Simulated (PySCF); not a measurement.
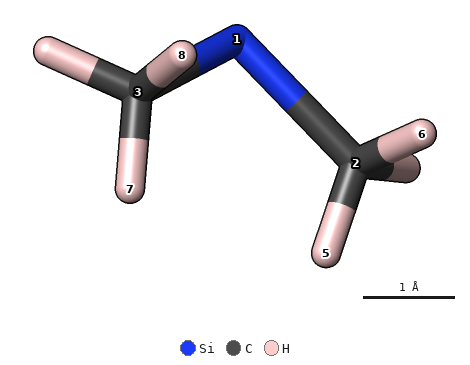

*The starting structure (stick view, seen at a tilt; atoms are numbered from 1 in the order of the input).*

Bond lengths as drawn: C–H 1.09 to 1.10 Å and C–Si 1.91 Å.

**Geometry relaxation of C2H6Si**

- system: C2H6Si
- method: RKS PBE0-D4/def2-TZVP, density fitting (PySCF 2.14.0)

Input file:
```python
import json, numpy as np
from pyscf import gto, scf, dft, mp, cc
EV, BOHR = 27.211386245988, 0.529177210903
mol = gto.M(atom="""
Si 1.031263 -0.217844 -0.245158
C 0.292317 0.135538 1.479621
C -0.275891 0.622476 -1.354782
H 0.695513 -0.526650 2.249321
H -0.797604 0.154129 1.548170
H 0.647415 1.144948 1.728389
H -1.308037 0.593508 -0.999265
H 0.025082 1.678631 -1.382534
H -0.235355 0.267753 -2.387265
""", basis="def2-tzvp", charge=0, spin=0, max_memory=7225, verbose=0)
def mean_field(mol, dm=None):
    mf = dft.RKS(mol, xc="pbe0").density_fit()
    mf.conv_tol = 1e-9; mf.grids.level = 4
    mf.kernel(dm0=dm)
    if not mf.converged: mf = mf.newton().run(mf.mo_coeff, mf.mo_occ)
    assert mf.converged
    return mf
def d4(mol):
    from pyscf.dispersion.dftd4 import DFTD4Dispersion
    real = gto.M(atom=[(mol.atom_pure_symbol(i), mol.atom_coord(i)) for i in range(9)], unit='B', charge=mol.charge, spin=None, basis='def2-svp', verbose=0)
    r = DFTD4Dispersion(real, xc="pbe0", atm=True).get_dispersion(grad=True); return r["energy"], r["gradient"]
def energy_and_gradient(mol, dm=None):
    mf = mean_field(mol, dm); e, g = d4(mol)
    return mf, (mf.e_tot + e) * EV, (mf.nuc_grad_method().kernel()[:9] + g) * EV / BOHR
out = {}
# rational-function steps on a BFGS-updated Hessian; the first Hessian (eV/A^2) comes from GFN2-xTB
H = np.load("h0.npy"); x = mol.atom_coords(unit="A").ravel(); dm = old = None; trust = 0.2; steps = []
for it in range(90):
    mol.set_geom_(x.reshape(-1, 3), unit="A"); mf, e, g = energy_and_gradient(mol, dm); g = g.ravel(); dm = mf.make_rdm1()
    print(f"relax step {it + 1}: E = {e:.6f} eV, largest force component {abs(g).max():.4f} eV/A", flush=True); steps.append([e, x.reshape(-1, 3).tolist(), (-g).reshape(-1, 3).tolist()])
    if abs(g).max() < 0.008: out['converged'] = True; break
    if old is not None:
        s, z = x - old[0], g - old[1]
        if s @ z > 1e-8: H = H + np.outer(z, z) / (s @ z) - np.outer(H @ s, H @ s) / (s @ H @ s)
        trust = max(0.03, trust / 2) if e > old[2] + 1e-4 else min(0.35, trust * 1.3)
    w, V = np.linalg.eigh(H); w = np.maximum(abs(w), 0.08); f = V.T @ g; M = np.diag(np.append(w, 0.0)); M[-1, :-1] = M[:-1, -1] = f
    dx = V @ (-f / (w - np.linalg.eigvalsh(M)[0])); big = np.linalg.norm(dx.reshape(-1, 3), axis=1).max(); dx *= min(1, trust / big)
    old = (x, g, e); x = x + dx
out.update(energy=e, forces=steps[-1][2], positions=steps[-1][1], steps=steps)
out['s2'] = mf.spin_square()[0]; out['nelec'] = mol.nelec
print(f"Total energy {out['energy']:.6f} eV, <S^2> {out['s2']:.4f}")
json.dump(out, open("out.json", "w"), default=float)
```

Run as:
```bash
OMP_NUM_THREADS=4 python run.py
```

The program's output:
```
relax step 1: E = -10043.216351 eV, largest force component 0.2124 eV/A
relax step 2: E = -10043.219975 eV, largest force component 0.4106 eV/A
relax step 3: E = -10043.226672 eV, largest force component 0.0937 eV/A
relax step 4: E = -10043.229761 eV, largest force component 0.0306 eV/A
relax step 5: E = -10043.231107 eV, largest force component 0.0789 eV/A
relax step 6: E = -10043.231809 eV, largest force component 0.0616 eV/A
relax step 7: E = -10043.232399 eV, largest force component 0.0666 eV/A
relax step 8: E = -10043.232960 eV, largest force component 0.0520 eV/A
relax step 9: E = -10043.232896 eV, largest force component 0.0819 eV/A
relax step 10: E = -10043.233011 eV, largest force component 0.0425 eV/A
relax step 11: E = -10043.233134 eV, largest force component 0.0491 eV/A
relax step 12: E = -10043.233256 eV, largest force component 0.0215 eV/A
relax step 13: E = -10043.233315 eV, largest force component 0.0052 eV/A
```

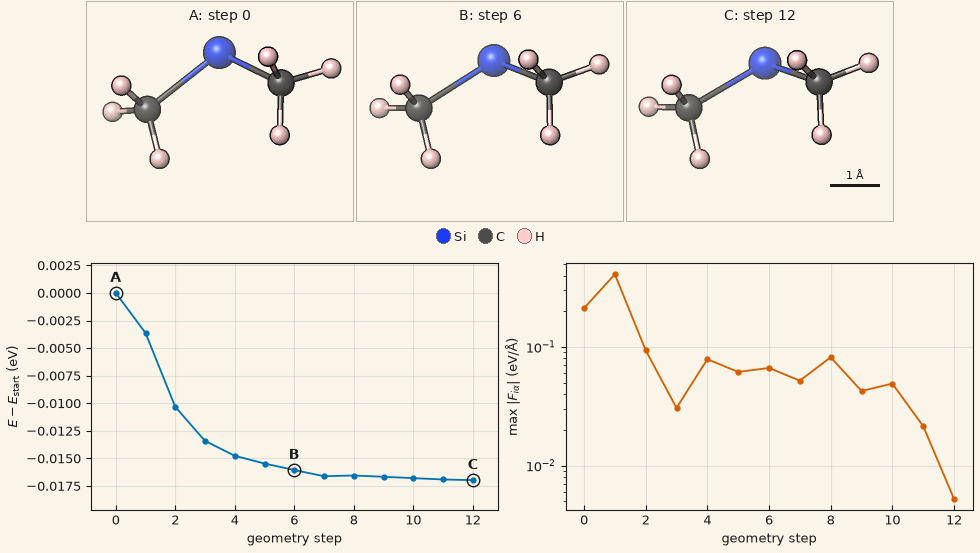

*Frames of the relaxation (ball-and-stick view, seen at a tilt) above the curves, on which the letters mark them (the first geometry is step 0 here and step 1 in the log).*

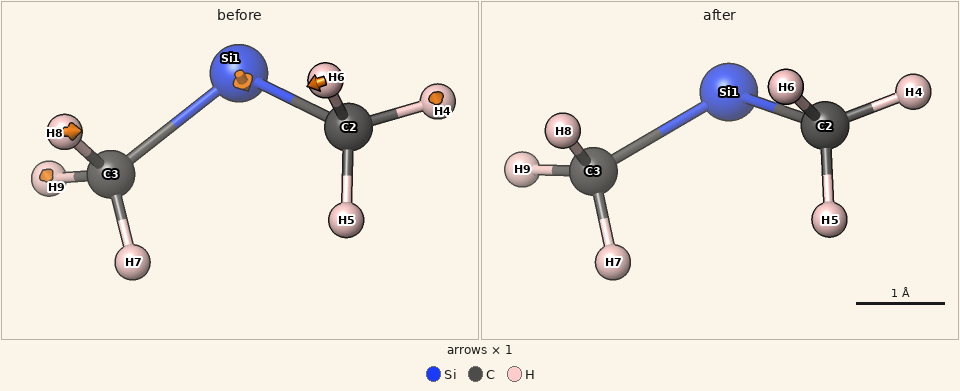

*Before (left) and after (right) the relaxation, at one scale (ball-and-stick view, seen at a tilt). The orange arrows give the displacements, at true length.*

Si1 moves most after the best rigid fit: 0.32 Å. Largest moves by element: Si 0.32 Å, H 0.24 Å, C 0.05 Å. Among the contacts that change: Si1–C2 1.909 → 1.898 Å, C2–H5 1.092 → 1.097 Å. Among the angles that change: Si1–C3–H7 116.5° → 111.1°, Si1–C3–H8 104.5° → 108.9°, C2–Si1–C3 100.3° → 97.6°. After 12 geometry steps the energy has fallen by 0.017 eV. Largest force component: 0.21 eV/Å at the start, 0.0052 eV/Å at the end. (Atoms are counted from 1 in the order of the input.)

```
Total energy -10043.233315 eV, <S^2> 0.0000
```

Trajectory as extended XYZ (Å, eV, eV/Å), 13 frames, from step=1 to step=13:
```
9
Properties=species:S:1:pos:R:3:forces:R:3 step=1 energy=-10043.21635
Si    1.0313   -0.2178   -0.2452   -0.2124   0.0415   0.0496
C     0.2923    0.1355    1.4796    0.0574  -0.1039  -0.1904
C    -0.2759    0.6225   -1.3548    0.1213  -0.1564   0.1092
H     0.6955   -0.5266    2.2493    0.0212   0.0046  -0.0258
H    -0.7976    0.1541    1.5482   -0.0381  -0.0008  -0.0536
H     0.6474    1.1449    1.7284    0.0223   0.1168   0.0284
H    -1.3080    0.5935   -0.9993   -0.0210  -0.0208   0.0636
H     0.0251    1.6786   -1.3825    0.0191   0.1205   0.0040
H    -0.2354    0.2678   -2.3873    0.0303  -0.0017   0.0148
9
Properties=species:S:1:pos:R:3:forces:R:3 step=2 energy=-10043.21997
Si    0.9550   -0.4020   -0.2618   -0.2768   0.2012   0.0902
C     0.2911    0.1392    1.4441    0.4106   0.0700   0.1939
C    -0.2639    0.6143   -1.3226    0.3112   0.1553  -0.3050
H     0.7460   -0.4182    2.2774   -0.1558   0.1217  -0.2229
H    -0.7989    0.1113    1.5376    0.0102   0.0195  -0.0306
H     0.6020    1.1989    1.5709   -0.1429  -0.2973  -0.0671
H    -1.3086    0.5487   -1.0036    0.0234   0.0097   0.0287
H     0.0451    1.6764   -1.2107   -0.1270  -0.3149   0.0172
H    -0.1922    0.3833   -2.3968   -0.0529   0.0350   0.2956
9
Properties=species:S:1:pos:R:3:forces:R:3 step=3 energy=-10043.22667
Si    1.0050   -0.2966   -0.2538    0.0891  -0.0679  -0.0296
C     0.2962    0.1426    1.4414   -0.0711   0.0596   0.0724
C    -0.2581    0.6166   -1.3214   -0.0937   0.0723  -0.0137
H     0.7081   -0.4702    2.2419    0.0153  -0.0376   0.0842
H    -0.7983    0.1294    1.4885    0.0467  -0.0077   0.0098
H     0.6079    1.1794    1.6454   -0.0091  -0.0029  -0.0208
H    -1.2885    0.5513   -0.9547    0.0423  -0.0008  -0.0301
H     0.0223    1.6813   -1.2857    0.0003  -0.0067   0.0211
H    -0.2186    0.3187   -2.3681   -0.0200  -0.0085  -0.0933
9
Properties=species:S:1:pos:R:3:forces:R:3 step=4 energy=-10043.22976
Si    0.9755   -0.3373   -0.2548   -0.0077  -0.0165  -0.0010
C     0.2977    0.1410    1.4525    0.0132  -0.0047  -0.0306
C    -0.2611    0.6186   -1.3318    0.0235  -0.0137   0.0201
H     0.7179   -0.4582    2.2617    0.0103  -0.0085   0.0065
H    -0.7941    0.1315    1.5187   -0.0189   0.0038  -0.0026
H     0.6152    1.1803    1.6262   -0.0072   0.0234  -0.0051
H    -1.2959    0.5629   -0.9816   -0.0172   0.0015   0.0111
H     0.0361    1.6765   -1.2709   -0.0027   0.0202   0.0149
H    -0.2162    0.3371   -2.3849    0.0066  -0.0054  -0.0131
9
Properties=species:S:1:pos:R:3:forces:R:3 step=5 energy=-10043.23111
Si    0.9570   -0.3804   -0.2583   -0.0552   0.0245   0.0158
C     0.2998    0.1421    1.4469    0.0707   0.0362   0.0148
C    -0.2572    0.6177   -1.3271    0.0630   0.0429  -0.0285
H     0.7374   -0.4261    2.2723   -0.0290   0.0370  -0.0609
H    -0.7924    0.1109    1.5205    0.0095   0.0016   0.0008
H     0.5929    1.1969    1.5844   -0.0329  -0.0789  -0.0094
H    -1.2964    0.5441   -0.9899    0.0066   0.0021  -0.0028
H     0.0323    1.6770   -1.2207   -0.0314  -0.0787  -0.0044
H    -0.2004    0.3717   -2.3910   -0.0013   0.0135   0.0746
9
Properties=species:S:1:pos:R:3:forces:R:3 step=6 energy=-10043.23181
Si    0.9462   -0.3986   -0.2593   -0.0616   0.0346   0.0180
C     0.3005    0.1439    1.4438    0.0545   0.0061  -0.0025
C    -0.2551    0.6188   -1.3239    0.0534   0.0124  -0.0201
H     0.7370   -0.4200    2.2709   -0.0118   0.0181  -0.0236
H    -0.7914    0.1143    1.5195   -0.0006  -0.0010  -0.0014
H     0.5932    1.1980    1.5735   -0.0162  -0.0363  -0.0054
H    -1.2950    0.5466   -0.9885    0.0009  -0.0011   0.0006
H     0.0365    1.6751   -1.2097   -0.0172  -0.0422  -0.0013
H    -0.1993    0.3783   -2.3879   -0.0014   0.0097   0.0356
9
Properties=species:S:1:pos:R:3:forces:R:3 step=7 energy=-10043.23240
Si    0.9272   -0.4172   -0.2583    0.0566  -0.0563  -0.0181
C     0.3060    0.1493    1.4395   -0.0417   0.0514   0.0572
C    -0.2485    0.6210   -1.3205   -0.0634   0.0432  -0.0021
H     0.7673   -0.3868    2.2714   -0.0241   0.0143  -0.0201
H    -0.7864    0.0806    1.5234    0.0666   0.0033   0.0135
H     0.5576    1.2160    1.5470   -0.0198  -0.0483   0.0006
H    -1.2938    0.5183   -1.0022    0.0491   0.0094  -0.0320
H     0.0165    1.6787   -1.1725   -0.0125  -0.0179  -0.0040
H    -0.1727    0.4057   -2.3874   -0.0107   0.0011   0.0048
9
Properties=species:S:1:pos:R:3:forces:R:3 step=8 energy=-10043.23296
Si    0.8890   -0.4707   -0.2606   -0.0447   0.0338   0.0100
C     0.3079    0.1502    1.4389   -0.0028  -0.0121  -0.0520
C    -0.2460    0.6249   -1.3206    0.0252   0.0077   0.0210
H     0.7654   -0.3790    2.2745    0.0190  -0.0199   0.0275
H    -0.7826    0.0966    1.5367   -0.0037  -0.0030  -0.0009
H     0.5713    1.2130    1.5246    0.0055   0.0207   0.0046
H    -1.2952    0.5325   -1.0152    0.0134   0.0007  -0.0070
H     0.0330    1.6747   -1.1481   -0.0124  -0.0254  -0.0085
H    -0.1679    0.4265   -2.3906    0.0005  -0.0026   0.0052
9
Properties=species:S:1:pos:R:3:forces:R:3 step=9 energy=-10043.23290
Si    0.8902   -0.4645   -0.2584   -0.0170   0.0079   0.0199
C     0.3090    0.1539    1.4412    0.0298   0.0118   0.0047
C    -0.2472    0.6216   -1.3222   -0.0014  -0.0648   0.0413
H     0.7755   -0.3706    2.2775   -0.0124   0.0105  -0.0252
H    -0.7808    0.0904    1.5431    0.0049   0.0007   0.0003
H     0.5644    1.2205    1.5247   -0.0122  -0.0271   0.0011
H    -1.2949    0.5376   -1.0138   -0.0261  -0.0071   0.0136
H     0.0343    1.6698   -1.1667    0.0251   0.0819   0.0137
H    -0.1740    0.4087   -2.3876    0.0094  -0.0140  -0.0695
9
Properties=species:S:1:pos:R:3:forces:R:3 step=10 energy=-10043.23301
Si    0.8961   -0.4503   -0.2585    0.0378  -0.0425  -0.0235
C     0.3085    0.1499    1.4409   -0.0257  -0.0120   0.0169
C    -0.2454    0.6264   -1.3231   -0.0187   0.0191  -0.0278
H     0.7748   -0.3821    2.2710    0.0039  -0.0075   0.0104
H    -0.7811    0.0822    1.5408   -0.0019  -0.0010   0.0010
H     0.5597    1.2142    1.5375    0.0067   0.0398   0.0030
H    -1.2953    0.5234   -1.0239    0.0081   0.0025  -0.0055
H     0.0198    1.6800   -1.1565   -0.0053  -0.0007   0.0008
H    -0.1584    0.4230   -2.3921   -0.0046   0.0022   0.0247
9
Properties=species:S:1:pos:R:3:forces:R:3 step=11 energy=-10043.23313
Si    0.8782   -0.4804   -0.2599   -0.0218   0.0154   0.0027
C     0.3107    0.1522    1.4386    0.0069   0.0203   0.0028
C    -0.2426    0.6265   -1.3214    0.0134   0.0326  -0.0067
H     0.7851   -0.3644    2.2749   -0.0115   0.0089  -0.0144
H    -0.7787    0.0753    1.5452    0.0213  -0.0013   0.0010
H     0.5513    1.2224    1.5152   -0.0081  -0.0339   0.0034
H    -1.2950    0.5199   -1.0292    0.0224   0.0019  -0.0108
H     0.0224    1.6779   -1.1350   -0.0167  -0.0491  -0.0144
H    -0.1517    0.4371   -2.3930   -0.0059   0.0051   0.0364
9
Properties=species:S:1:pos:R:3:forces:R:3 step=12 energy=-10043.23326
Si    0.8757   -0.4809   -0.2593   -0.0198   0.0147   0.0075
C     0.3109    0.1529    1.4399    0.0045  -0.0055  -0.0211
C    -0.2432    0.6260   -1.3225    0.0103  -0.0181   0.0189
H     0.7814   -0.3683    2.2743    0.0067  -0.0064   0.0097
H    -0.7781    0.0825    1.5470   -0.0044  -0.0020  -0.0015
H     0.5581    1.2200    1.5197    0.0017   0.0076   0.0011
H    -1.2945    0.5287   -1.0272   -0.0074  -0.0033   0.0044
H     0.0283    1.6753   -1.1466    0.0049   0.0168   0.0025
H    -0.1576    0.4279   -2.3913    0.0036  -0.0040  -0.0215
9
Properties=species:S:1:pos:R:3:forces:R:3 step=13 energy=-10043.23331
Si    0.8753   -0.4794   -0.2590    0.0008  -0.0052  -0.0014
C     0.3115    0.1529    1.4397   -0.0012   0.0015   0.0030
C    -0.2420    0.6266   -1.3229   -0.0021  -0.0003  -0.0007
H     0.7866   -0.3657    2.2737   -0.0020   0.0009  -0.0018
H    -0.7771    0.0748    1.5481    0.0038  -0.0009   0.0000
H     0.5513    1.2220    1.5196   -0.0009   0.0008   0.0011
H    -1.2943    0.5221   -1.0318    0.0022  -0.0006  -0.0009
H     0.0227    1.6773   -1.1426   -0.0001   0.0040   0.0002
H    -0.1512    0.4317   -2.3924   -0.0005  -0.0004   0.0004
```

Results in brief:

| quantity | value |
| --- | --- |
| outcome | converged |
| total energy | −10043.2333 eV |
| largest force (length of the vector) at the end | 0.005 eV/Å |
| hardware | 4 threads of Oxide Virtual Turin-like, 27 GiB of memory available, shared host |
| wall time | 92 s (CPU time 5.3 min) |
| peak memory | 1.3 GiB |
